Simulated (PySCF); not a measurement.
# CHP (methylidynephosphane): NEVPT2(2,2)/STO-6G

Aim: the energy change on altering one bond length of CHP (methylidynephosphane) at NEVPT2(2,2)/STO-6G, from 2 runs. The job is set up through a Python script.

The calculation is run with PySCF 2.14.0.

12 further runs of the same task are left out: 1 that didn't finish, 11 set aside as unsound or not needed.

### Step 1. The system as given

CHP: 3 atoms, total charge 0, spin state singlet. As SMILES, `C#P`. The coordinates come from a GFN2-xTB relaxation.

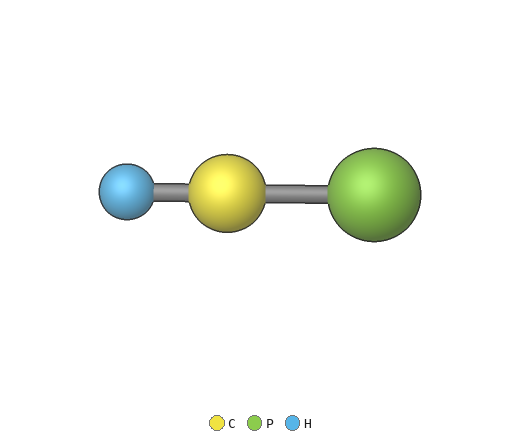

The structure, seen from a chosen angle (carbon yellow, phosphorus green, hydrogen blue).

### Step 2. A single-point energy at NEVPT2(2,2)/STO-6G

Input file job.py:

```python
import numpy
from pyscf import gto, scf, mp, mcscf, mrpt

mol = gto.M(
    atom=[
    ('C', (-0.137100, 0.059840, -0.066440)),
    ('P', (1.149220, -0.512680, 0.574210)),
    ('H', (-1.012120, 0.452840, -0.507770)),
],
    basis='sto-6g',
    max_memory=1860,
    verbose=3,
)

mf = scf.RHF(mol)
mf.conv_tol = 1e-10
mf.kernel()
if not mf.converged:
    mf = mf.newton().run(mf.mo_coeff, mf.mo_occ)

pt = mp.MP2(scf.addons.convert_to_uhf(mf)).run()
noons, natorbs = mcscf.addons.make_natural_orbitals(pt)
print('natural occupations', numpy.round(noons[:40], 4))
cas = mcscf.CASSCF(mf, 2, 2)
cas.fix_spin_(ss=0.0)
cas.natorb = True
cas.kernel(natorbs)
e_pt2 = mrpt.NEVPT(cas).kernel()
e_tot = cas.e_tot + e_pt2
print('E = %.10f Eh' % e_tot)
```

On the command line:

```bash
OMP_NUM_THREADS=1 python job.py
```

What it wrote:

```text
converged SCF energy = -377.790570163136
E(UMP2) = -377.960893688933  E_corr = -0.170323525797551
E(SCS-UMP2) = -377.958965090324  E_corr = -0.168394927187669
natural occupations [2.     2.     2.     1.9999 1.9999 1.9999 1.9949 1.9877 1.9687 1.9022
 1.9022 0.1011 0.1011 0.0313 0.011 ]
CASSCF energy = -377.831992398272
CASCI E = -377.831992398272  E(CI) = -1.01842730240787  S^2 = 0.0000000
Sr    (-1)',   E = -0.00000000000137
Si    (+1)',   E = -0.00000000000262
Sijrs (0)  ,   E = -0.06958156701021
Sijr  (+1) ,   E = -0.00052332063766
Srsi  (-1) ,   E = -0.00000313643800
Srs   (-2) ,   E = -0.00026180307885
Sij   (+2) ,   E = -0.00148386753904
Sir   (0)' ,   E = -0.04573347544426
Nevpt2 Energy = -0.117587170152005
E = -377.9495795684 Eh
```

Wall time 1.1 s (1 thread of Arm Neoverse V1, shared host); peak memory 0.11 GiB.

### Step 3. The distorted shape, same level

Input file input.py:

```python
import numpy
from pyscf import gto, scf, mp, mcscf, mrpt

mol = gto.M(
    atom='''
C      0.071698    -0.035483     0.041281
P      2.502491    -1.117389     1.251934
H     -1.912630     0.855744    -0.959546
''',
    verbose=3,
    max_memory=1860,
    spin=0,
    basis='sto-6g',
    unit='bohr',
)

mf = scf.RHF(mol)
mf.conv_tol = 1e-10
mf.kernel()
if not mf.converged:
    mf = mf.newton().run(mf.mo_coeff, mf.mo_occ)

pt = mp.MP2(scf.addons.convert_to_uhf(mf)).run()
noons, natorbs = mcscf.addons.make_natural_orbitals(pt)
print('natural occupations', numpy.round(noons[:40], 4))
cas = mcscf.CASSCF(mf, 2, 2)
cas.fix_spin_(ss=0.0)
cas.natorb = True
cas.kernel(natorbs)
e_pt2 = mrpt.NEVPT(cas).kernel()
e_tot = cas.e_tot + e_pt2
print('Final energy', e_tot)
```

On the command line:

```bash
OMP_NUM_THREADS=1 python input.py
```

What it wrote:

```text
converged SCF energy = -377.764660440873
E(UMP2) = -377.941896123773  E_corr = -0.17723568290049
E(SCS-UMP2) = -377.940456140893  E_corr = -0.175795700020262
natural occupations [2.     2.     2.     1.9999 1.9999 1.9999 1.995  1.9799 1.9677 1.9016
 1.9016 0.1017 0.1017 0.0326 0.0186]
CASSCF energy = -377.805867142835
CASCI E = -377.805867142835  E(CI) = -1.01228300324868  S^2 = 0.0000000
Sr    (-1)',   E = -0.00000000001021
Si    (+1)',   E = -0.00000000006590
Sijrs (0)  ,   E = -0.07554532488708
Sijr  (+1) ,   E = -0.00051996848963
Srsi  (-1) ,   E = -0.00000323443859
Srs   (-2) ,   E = -0.00026095989247
Sij   (+2) ,   E = -0.00149507584461
Sir   (0)' ,   E = -0.04648544949057
Nevpt2 Energy = -0.124310013119069
Final energy -377.93017715595414
```

Run time: 1.1 s. Hardware: 1 thread of Arm Neoverse V1, shared host; peak memory 0.11 GiB.

### Step 4. Summary of results

Level: NEVPT2(2,2)/STO-6G.

| quantity | value |
| --- | --- |
| first shape: total energy | -377.94958 Eh |
| first shape: dipole moment (Hartree–Fock density) | 0.01 D |
| first shape: HOMO energy (Hartree–Fock orbitals) | -7.17 eV |
| first shape: LUMO energy (Hartree–Fock orbitals) | 7.92 eV |
| first shape: HOMO–LUMO gap (Hartree–Fock orbitals) | 15.08 eV |
| distorted shape: total energy | -377.93018 Eh |
| distorted shape: dipole moment (Hartree–Fock density) | 0.20 D |
| distorted shape: HOMO energy (Hartree–Fock orbitals) | -7.08 eV |
| distorted shape: LUMO energy (Hartree–Fock orbitals) | 8.04 eV |
| distorted shape: HOMO–LUMO gap (Hartree–Fock orbitals) | 15.13 eV |
| energy change with the C1–H3 bond stretched from 1.056 to 1.267 Å | 0.528 eV |

With the C1–H3 bond stretched from 1.056 to 1.267 Å the energy rises by 0.53 eV (50.9 kJ/mol). The first shape isn't relaxed at this level, so the change isn't measured from a minimum. The minimal basis adds a large error of its own. Mulliken charges (first shape) of the mean-field density run from -0.38 on C1 to +0.31 on P2.
